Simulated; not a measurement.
# Run report: Y, geometry relaxation (part 1 of 2)

The run: geometry relaxation of Y (I4/mcm, 4 atoms in the cell). Method and program: DFT PBEsol, scalar-relativistic, plane waves, PAW, no spin polarisation.

The structure was built on a prototype by a generator; it need not be a known phase. Figures and captions count atoms from 1; the log counts them from 0 in places.

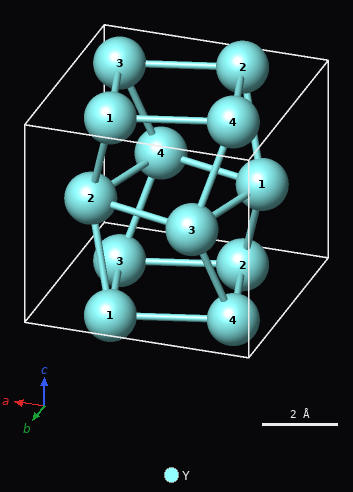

**Figure 1.** The starting structure (ball-and-stick view of the cell 2 times as large as that of the calculation, set on its symmetry axes, seen at an oblique angle; atoms are numbered from 1 in the order of the input). Near neighbours in the crystal (not all of them lie inside the picture): Y has 7 Y at 3.22 to 3.31 Å.

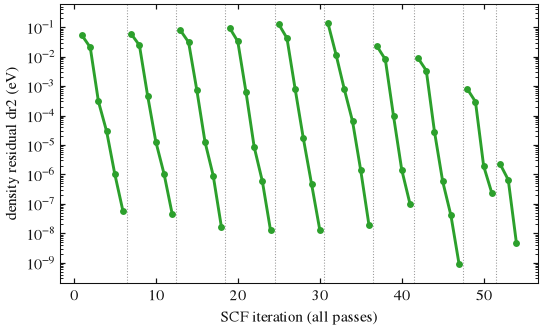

**Figure 2.** Convergence of the self-consistent field: density residual dr2 against the SCF iteration. The dotted lines part the SCF passes of the relaxation: geometry steps, rejected trials and re-solves on a re-selected basis. The 10 passes take 3 to 6 iterations each, 54 in all.

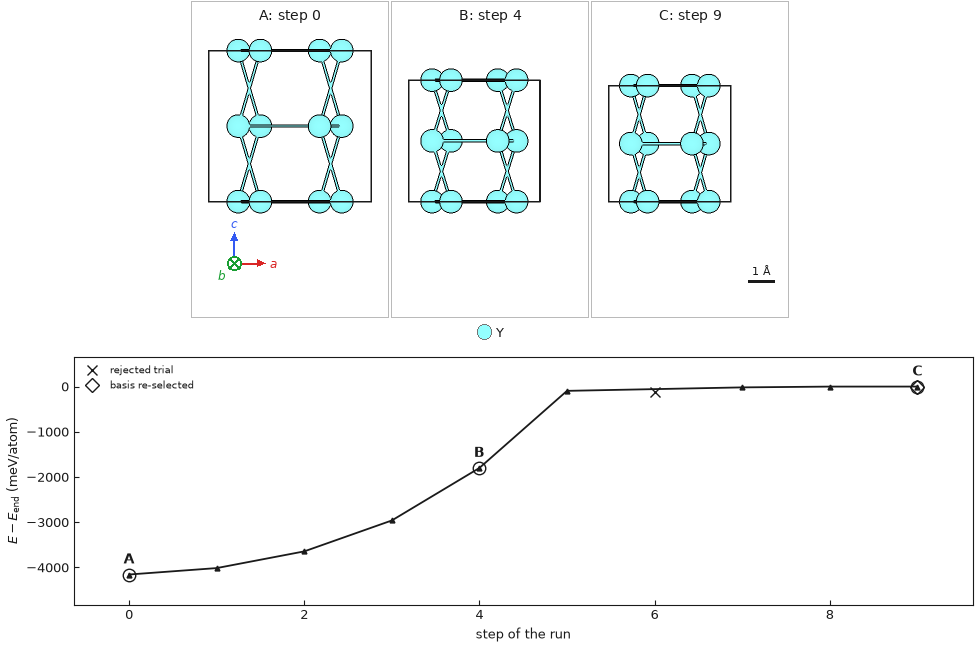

**Figure 3.** Frames of the relaxation (ball-and-stick view of the cell 2 times as large as that of the calculation, set on its symmetry axes, along the b axis) above the curves, on which the letters mark them (the first geometry is step 0 here and step 1 in the log).

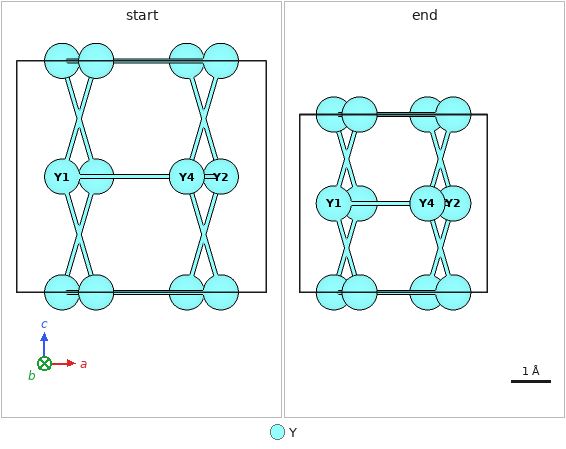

**Figure 4.** Before (left) and after (right) the relaxation, at one scale (ball-and-stick view of the cell 2 times as large as that of the calculation, set on its symmetry axes, along the b axis). The largest moves relative to the cell, 0.005 Å, are those of Y1, Y2, Y3 and Y4. The volume changes by −56.6 %, with a = b 6.396 → 4.806 Å (−24.8 %), c 5.940 → 4.563 Å (−23.2 %). Distances before and after: Y1–Y2 3.290 → 2.463 Å, Y1–Y3 3.314 → 2.493 Å. The space group stays I4/mcm (No. 140). The energy rises by 4155 meV per atom in 8 geometry steps. With the target pressure of 138 GPa, the enthalpy E + pV changes by −10656 meV per atom. Largest force component: 0.73 eV/Å at the start, 0.02 eV/Å at the end. Pressure: 2.22 GPa at the start and 138.53 GPa at the end. The line search rejected the trial step at point 6 (counted from 0) and went back. A last SCF at the same geometry on a re-selected plane-wave basis shifts the energy by +0.6 meV per atom. (Atoms are counted from 1 in the order of the input.)

These pictures come from the run below.

Input file:
```yaml
crystal:
  lattice:
    - [-3.19782769, 3.19782769, 2.96992327]
    - [3.19782769, -3.19782769, 2.96992327]
    - [3.19782769, 3.19782769, -2.96992327]
  atoms:
    - { symbol: "Y", position: [0.81814211, 0.68185789, 0.5] }
    - { symbol: "Y", position: [0.18185789, 0.31814211, 0.5] }
    - { symbol: "Y", position: [0.31814211, 0.81814211, 0.13628422] }
    - { symbol: "Y", position: [0.68185789, 0.18185789, 0.86371578] }
basis:
  ecutwfc: 420
kpoints:
  mp_grid: { grid: [6, 6, 6] }
hamiltonian:
  xc: pbesol
scf:
  occupations: { method: gaussian, width: 0.1 }
output:
  forces: true
  stress: true
  eigenvalues: true
relax:
  adjacent_minimum: "off"
  f_tol: 0.05
  max_steps: 60
  cell: { stress_tol: 1.38, p_target: 138.0 }
```

Launch command:
```bash
dft run input.yaml --threads 2 --pin off --max-ram 5120MiB --backend cpu --events-out ev --progress --plain --runs-dir out
```

What the program printed:
```
Engine: dft, x86_64-unknown-linux-gnu
Pseudopotentials: kind: paw
Pseudopotential: Y, paw, valence charge 11, recommended cutoff 420 eV (normal), Y.paw
Functional definition: PBEsol
  exchange = pbesol_x
  correlation = pbesol_c
Crystal: 4 atoms, lattice volume = 121.483 Å³
Basis set: ecut = 420 eV, 2393 PW (Γ), exchange–correlation on 80×80×80 points (8 copies of the dense FFT grid, shifted against one another)
Bands: 27, of which v1, the nominal top of the filled ones, is band 22 counted from 1 (21 counted from 0)
Symmetry: 16 space group operations
Space group: I4/mcm (ITA 140), of the structure as read, at distance tolerance 5.0e-5 Å
k-points: 30 of 216
Non-local potential: Y, projectors of the file, l = 0: 3, l = 1: 2, l = 2: 2, l = 3: 1
PAW form: soft (Blöchl's): semilocal exchange-correlation on the pseudo side does not see the compensation charge
PAW frozen core: Y, regenerated for the run's functional, and the local potential with it (the file was generated under x = pbe(κ = 0.804, μ = 0.2195149727645171), c = pbe(β = 0.06672455060314922))
PAW one-centre angular grid: Y, 590 points (default); XC on 64 Gauss nodes
Initial density: superposition of atomic densities (neutral atoms: chi_scale 0, normalization atom), corrected by the library's trained network
Initial wavefunctions: pseudopotential atomic-orbital guess
Functional: x = pbesol(κ = 0.804, μ = 0.12345679012345678), c = pbesol(β = 0.046)
SCF iter   1: F=—  HF=-15179.070790 eV  |F-HF|=—  |Δ(HF+E_count)|=         —  Δρ=5.22e-3  dr2=5.23e-2  ethr=1.77e-3  ⟨swp⟩=5.6  Hψ=3300  notcnv=0
preconditioner: auto → Kerker (q_TF=auto, 2.303 Å⁻¹)  [metal: Δε(μ)=0.028 eV  Ē_g=2.148 eV  σ=0.100 eV  W_gap=0.16  n_scr=18 (ndim 8)  ℏωp=11.7 eV  f_vac=0.000  D(μ)=5.34/eV (n_scr^D=46)]
SCF iter   2: F=—  HF=-15179.058951 eV  |F-HF|=—  |Δ(HF+E_count)|=   1.18e-2  Δρ=3.11e-3  dr2=2.07e-2  ethr=1.19e-4  ⟨swp⟩=1.0  Hψ=1050  notcnv=0
SCF iter   3: F=—  HF=-15179.053633 eV  |F-HF|=—  |Δ(HF+E_count)|=   5.32e-3  Δρ=4.66e-4  dr2=3.00e-4  ethr=4.70e-5  ⟨swp⟩=2.1  Hψ=1021  notcnv=0
SCF iter   4: F=—  HF=-15179.053588 eV  |F-HF|=—  |Δ(HF+E_count)|=   4.57e-5  Δρ=1.13e-4  dr2=2.90e-5  ethr=6.82e-7  ⟨swp⟩=2.7  Hψ=1500  notcnv=0
SCF iter   5: F=—  HF=-15179.053580 eV  |F-HF|=—  |Δ(HF+E_count)|=   8.08e-6  Δρ=2.63e-5  dr2=1.02e-6  ethr=6.60e-8  ⟨swp⟩=2.0  Hψ=946  notcnv=0
SCF iter   6: F=-15179.053580 eV  HF=-15179.053580 eV  |F-HF|=5.74e-9  |Δ(HF+E_count)|=   1.01e-7  Δρ=6.87e-6  dr2=5.57e-8  ethr=2.27e-10  ⟨swp⟩=7.6  Hψ=3328  notcnv=0
SCF 1 converged in 6 iterations: F = -15179.053580 eV  dr2 = 5.57e-8
  greatest PAW one-centre occupation: 0.993 electrons in one spin orbital (limit 2), on the Y atom at site 3 (counted from 0), in its partial waves of l = 0
relax step   1: F+E_penalty+E_count = -15179.05357950 eV  Δ(F+E_penalty+E_count) = +0.000e0 eV  max|allowed force component| = 7.329e-1 eV/Å  Δτ_max = 0.0000 Å  P = +2.216 GPa  Ω = 121.483 Å³  (6 SCF iters, dr2 threshold 1.00e-7 eV, accepted)
Crystal: 4 atoms, lattice volume = 104.674 Å³
Basis set: ecut = 420 eV, 2065 PW (Γ), exchange–correlation on 80×80×80 points (8 copies of the dense FFT grid, shifted against one another)
Initial density: handed on by an earlier stage of this run
Initial wavefunctions: those handed on with the density
iter 1 solved again at ethr=1.32e-4 eV; its pass at ethr=3.10e-3 eV (dr2=5.82e-2 eV) is discarded
SCF iter   1: F=—  HF=-15178.503365 eV  |F-HF|=—  |Δ(HF+E_count)|=         —  Δρ=5.28e-3  dr2=5.86e-2  ethr=1.32e-4  ⟨swp⟩=1.0  Hψ=4600  notcnv=0
preconditioner: auto → Kerker (q_TF=auto, 2.361 Å⁻¹)  [metal: Δε(μ)=0.015 eV  Ē_g=2.358 eV  σ=0.100 eV  W_gap=0.08  n_scr=18 (ndim 8)  ℏωp=12.6 eV  f_vac=0.000  D(μ)=4.17/eV (n_scr^D=42)]
SCF iter   2: F=—  HF=-15178.493153 eV  |F-HF|=—  |Δ(HF+E_count)|=   1.02e-2  Δρ=3.12e-3  dr2=2.44e-2  ethr=1.32e-4  ⟨swp⟩=1.0  Hψ=810  notcnv=0
SCF iter   3: F=—  HF=-15178.485889 eV  |F-HF|=—  |Δ(HF+E_count)|=   7.26e-3  Δρ=4.89e-4  dr2=4.74e-4  ethr=5.55e-5  ⟨swp⟩=2.0  Hψ=986  notcnv=0
SCF iter   4: F=—  HF=-15178.485744 eV  |F-HF|=—  |Δ(HF+E_count)|=   1.45e-4  Δρ=1.12e-4  dr2=1.30e-5  ethr=1.08e-6  ⟨swp⟩=2.9  Hψ=1468  notcnv=0
SCF iter   5: F=—  HF=-15178.485744 eV  |F-HF|=—  |Δ(HF+E_count)|=   1.91e-7  Δρ=2.59e-5  dr2=1.06e-6  ethr=2.96e-8  ⟨swp⟩=1.2  Hψ=856  notcnv=0
SCF iter   6: F=-15178.485744 eV  HF=-15178.485744 eV  |F-HF|=3.09e-9  |Δ(HF+E_count)|=   1.78e-7  Δρ=7.11e-6  dr2=4.53e-8  ethr=9.09e-10  ⟨swp⟩=5.3  Hψ=3160  notcnv=0
SCF 2 converged in 6 iterations: F = -15178.485744 eV  dr2 = 4.53e-8
relax step   2: F+E_penalty+E_count = -15178.48574373 eV  Δ(F+E_penalty+E_count) = +5.678e-1 eV  max|allowed force component| = 6.618e-1 eV/Å  Δτ_max = 0.0114 Å  P = +10.284 GPa  Ω = 104.674 Å³  energy of the carried Pulay correction = +3.298e-4 eV  (6 SCF iters, dr2 threshold 4.00e-7 eV, accepted)
Crystal: 4 atoms, lattice volume = 89.640 Å³
Basis set: ecut = 420 eV, 1721 PW (Γ), exchange–correlation on 80×80×80 points (8 copies of the dense FFT grid, shifted against one another)
iter 1 solved again at ethr=1.78e-4 eV; its pass at ethr=3.10e-3 eV (dr2=7.82e-2 eV) is discarded
SCF iter   1: F=—  HF=-15177.033788 eV  |F-HF|=—  |Δ(HF+E_count)|=         —  Δρ=7.17e-3  dr2=7.82e-2  ethr=1.78e-4  ⟨swp⟩=1.0  Hψ=4770  notcnv=0
preconditioner: auto → Kerker (q_TF=auto, 2.423 Å⁻¹)  [metal: Δε(μ)=0.018 eV  Ē_g=16.157 eV  σ=0.100 eV  W_gap=0.10  n_scr=18 (ndim 8)  ℏωp=23.5 eV  f_vac=0.000  D(μ)=3.63/eV (n_scr^D=34)]
SCF iter   2: F=—  HF=-15177.018074 eV  |F-HF|=—  |Δ(HF+E_count)|=   1.57e-2  Δρ=4.11e-3  dr2=3.09e-2  ethr=1.78e-4  ⟨swp⟩=1.0  Hψ=810  notcnv=0
SCF iter   3: F=—  HF=-15177.007977 eV  |F-HF|=—  |Δ(HF+E_count)|=   1.01e-2  Δρ=6.18e-4  dr2=7.41e-4  ethr=7.03e-5  ⟨swp⟩=2.9  Hψ=1478  notcnv=0
SCF iter   4: F=—  HF=-15177.007753 eV  |F-HF|=—  |Δ(HF+E_count)|=   2.24e-4  Δρ=1.14e-4  dr2=1.28e-5  ethr=1.68e-6  ⟨swp⟩=2.0  Hψ=990  notcnv=0
SCF iter   5: F=—  HF=-15177.007752 eV  |F-HF|=—  |Δ(HF+E_count)|=   1.20e-6  Δρ=2.97e-5  dr2=9.19e-7  ethr=2.92e-8  ⟨swp⟩=2.0  Hψ=1461  notcnv=0
SCF iter   6: F=-15177.007752 eV  HF=-15177.007752 eV  |F-HF|=1.43e-9  |Δ(HF+E_count)|=   2.50e-7  Δρ=5.06e-6  dr2=1.67e-8  ethr=9.09e-10  ⟨swp⟩=5.3  Hψ=3172  notcnv=0
SCF 3 converged in 6 iterations: F = -15177.007752 eV  dr2 = 1.67e-8
relax step   3: F+E_penalty+E_count = -15177.00775161 eV  Δ(F+E_penalty+E_count) = +1.478e0 eV  max|allowed force component| = 4.937e-1 eV/Å  Δτ_max = 0.0120 Å  P = +23.288 GPa  Ω = 89.640 Å³  energy of the carried Pulay correction = +7.098e-4 eV  (6 SCF iters, dr2 threshold 4.00e-7 eV, accepted)
Crystal: 4 atoms, lattice volume = 76.146 Å³
Basis set: ecut = 420 eV, 1497 PW (Γ), exchange–correlation on 80×80×80 points (8 copies of the dense FFT grid, shifted against one another)
iter 1 solved again at ethr=2.16e-4 eV; its pass at ethr=3.10e-3 eV (dr2=9.52e-2 eV) is discarded
SCF iter   1: F=—  HF=-15174.306799 eV  |F-HF|=—  |Δ(HF+E_count)|=         —  Δρ=9.77e-3  dr2=9.51e-2  ethr=2.16e-4  ⟨swp⟩=1.0  Hψ=4864  notcnv=0
preconditioner: auto → Kerker (q_TF=auto, 2.490 Å⁻¹)  [metal: Δε(μ)=0.064 eV  Ē_g=16.335 eV  σ=0.100 eV  W_gap=0.34  n_scr=18 (ndim 8)  ℏωp=25.5 eV  f_vac=0.000  D(μ)=3.42/eV (n_scr^D=34)]
SCF iter   2: F=—  HF=-15174.284947 eV  |F-HF|=—  |Δ(HF+E_count)|=   2.19e-2  Δρ=5.32e-3  dr2=3.30e-2  ethr=2.16e-4  ⟨swp⟩=1.0  Hψ=810  notcnv=0
SCF iter   3: F=—  HF=-15174.273759 eV  |F-HF|=—  |Δ(HF+E_count)|=   1.12e-2  Δρ=7.07e-4  dr2=6.34e-4  ethr=7.51e-5  ⟨swp⟩=2.3  Hψ=1388  notcnv=0
SCF iter   4: F=—  HF=-15174.273584 eV  |F-HF|=—  |Δ(HF+E_count)|=   1.75e-4  Δρ=1.01e-4  dr2=8.62e-6  ethr=1.44e-6  ⟨swp⟩=2.0  Hψ=1000  notcnv=0
SCF iter   5: F=—  HF=-15174.273585 eV  |F-HF|=—  |Δ(HF+E_count)|=   3.16e-7  Δρ=2.88e-5  dr2=5.84e-7  ethr=9.09e-10  ⟨swp⟩=7.1  Hψ=4034  notcnv=0
SCF iter   6: F=-15174.273584 eV  HF=-15174.273584 eV  |F-HF|=1.44e-9  |Δ(HF+E_count)|=   1.76e-7  Δρ=4.42e-6  dr2=1.25e-8  ethr=9.09e-10  ⟨swp⟩=4.0  Hψ=2430  notcnv=0
SCF 4 converged in 6 iterations: F = -15174.273584 eV  dr2 = 1.25e-8
relax step   4: F+E_penalty+E_count = -15174.27358434 eV  Δ(F+E_penalty+E_count) = +2.734e0 eV  max|allowed force component| = 2.329e-1 eV/Å  Δτ_max = 0.0091 Å  P = +44.095 GPa  Ω = 76.146 Å³  energy of the carried Pulay correction = +1.154e-3 eV  (6 SCF iters, dr2 threshold 4.00e-7 eV, accepted)
Crystal: 4 atoms, lattice volume = 63.676 Å³
Basis set: ecut = 420 eV, 1263 PW (Γ), exchange–correlation on 80×80×80 points (8 copies of the dense FFT grid, shifted against one another)
iter 1 solved again at ethr=2.83e-4 eV; its pass at ethr=3.10e-3 eV (dr2=1.24e-1 eV) is discarded
SCF iter   1: F=—  HF=-15169.678175 eV  |F-HF|=—  |Δ(HF+E_count)|=         —  Δρ=1.42e-2  dr2=1.26e-1  ethr=2.83e-4  ⟨swp⟩=1.0  Hψ=4729  notcnv=0
preconditioner: auto → Kerker (q_TF=auto, 2.565 Å⁻¹)  [metal: Δε(μ)=0.037 eV  Ē_g=16.642 eV  σ=0.100 eV  W_gap=0.21  n_scr=16 (ndim 8)  ℏωp=27.9 eV  f_vac=0.000  D(μ)=2.69/eV (n_scr^D=18)]
SCF iter   2: F=—  HF=-15169.645443 eV  |F-HF|=—  |Δ(HF+E_count)|=   3.27e-2  Δρ=7.70e-3  dr2=4.25e-2  ethr=2.83e-4  ⟨swp⟩=1.0  Hψ=810  notcnv=0
SCF iter   3: F=—  HF=-15169.630043 eV  |F-HF|=—  |Δ(HF+E_count)|=   1.54e-2  Δρ=1.03e-3  dr2=7.96e-4  ethr=9.65e-5  ⟨swp⟩=2.0  Hψ=1460  notcnv=0
SCF iter   4: F=—  HF=-15169.629858 eV  |F-HF|=—  |Δ(HF+E_count)|=   1.84e-4  Δρ=1.33e-4  dr2=1.67e-5  ethr=1.81e-6  ⟨swp⟩=2.1  Hψ=1040  notcnv=0
SCF iter   5: F=—  HF=-15169.629857 eV  |F-HF|=—  |Δ(HF+E_count)|=   1.08e-6  Δρ=3.08e-5  dr2=4.81e-7  ethr=3.79e-8  ⟨swp⟩=2.4  Hψ=1224  notcnv=0
SCF iter   6: F=-15169.629857 eV  HF=-15169.629857 eV  |F-HF|=2.01e-9  |Δ(HF+E_count)|=   1.18e-7  Δρ=5.20e-6  dr2=1.34e-8  ethr=9.09e-10  ⟨swp⟩=5.5  Hψ=3316  notcnv=0
SCF 5 converged in 6 iterations: F = -15169.629857 eV  dr2 = 1.34e-8
relax step   5: F+E_penalty+E_count = -15169.62985708 eV  Δ(F+E_penalty+E_count) = +4.644e0 eV  max|allowed force component| = 8.555e-2 eV/Å  Δτ_max = 0.0017 Å  P = +79.061 GPa  Ω = 63.676 Å³  energy of the carried Pulay correction = +1.701e-3 eV  (6 SCF iters, dr2 threshold 4.00e-7 eV, accepted)
Crystal: 4 atoms, lattice volume = 53.163 Å³
Basis set: ecut = 420 eV, 1011 PW (Γ), exchange–correlation on 80×80×80 points (8 copies of the dense FFT grid, shifted against one another)
iter 1 solved again at ethr=3.09e-4 eV; its pass at ethr=3.10e-3 eV (dr2=1.36e-1 eV) is discarded
SCF iter   1: F=—  HF=-15162.864132 eV  |F-HF|=—  |Δ(HF+E_count)|=         —  Δρ=1.93e-2  dr2=1.38e-1  ethr=3.09e-4  ⟨swp⟩=1.0  Hψ=4774  notcnv=0
preconditioner: auto → none  [insulator: Δε(μ)=0.117 eV  Ē_g=17.173 eV  σ=0.100 eV  W_gap=0.55  n_scr=16 (ndim 8)  ℏωp=30.6 eV  f_vac=0.000  D(μ)=2.44/eV (n_scr^D=18)  ε∞_Penn≈4.2]
SCF iter   2: F=—  HF=-15162.814462 eV  |F-HF|=—  |Δ(HF+E_count)|=   4.97e-2  Δρ=5.99e-3  dr2=1.14e-2  ethr=3.09e-4  ⟨swp⟩=2.1  Hψ=1509  notcnv=0
SCF iter   3: F=—  HF=-15162.812044 eV  |F-HF|=—  |Δ(HF+E_count)|=   2.42e-3  Δρ=1.29e-3  dr2=7.77e-4  ethr=2.60e-5  ⟨swp⟩=2.2  Hψ=1431  notcnv=0
SCF iter   4: F=—  HF=-15162.811995 eV  |F-HF|=—  |Δ(HF+E_count)|=   4.86e-5  Δρ=4.33e-4  dr2=6.43e-5  ethr=1.77e-6  ⟨swp⟩=2.0  Hψ=1325  notcnv=0
SCF iter   5: F=—  HF=-15162.812011 eV  |F-HF|=—  |Δ(HF+E_count)|=   1.63e-5  Δρ=9.23e-5  dr2=1.39e-6  ethr=1.46e-7  ⟨swp⟩=3.0  Hψ=1521  notcnv=0
SCF iter   6: F=-15162.812013 eV  HF=-15162.812013 eV  |F-HF|=4.87e-9  |Δ(HF+E_count)|=   1.52e-6  Δρ=9.82e-6  dr2=1.96e-8  ethr=9.09e-10  ⟨swp⟩=5.0  Hψ=3418  notcnv=0
SCF 6 converged in 6 iterations: F = -15162.812013 eV  dr2 = 1.96e-8
  greatest PAW one-centre occupation: 0.992 electrons in one spin orbital (limit 2), on the Y atom at site 3 (counted from 0), in its partial waves of l = 0
relax step   6: F+E_penalty+E_count = -15162.81201290 eV  Δ(F+E_penalty+E_count) = +6.818e0 eV  max|allowed force component| = 9.680e-2 eV/Å  Δτ_max = 0.0198 Å  P = +135.274 GPa  Ω = 53.163 Å³  energy of the carried Pulay correction = +2.322e-3 eV  (6 SCF iters, dr2 threshold 4.00e-7 eV, accepted)
```

Time and hardware: the PBEsol cell relaxation behind this (4 atoms in its input) needed 11 s of wall time on 2 threads of AMD EPYC 9R45 (Zen 5), with a peak memory of 0.49 GiB. The host was shared, so the time is rough. The program was a development build.
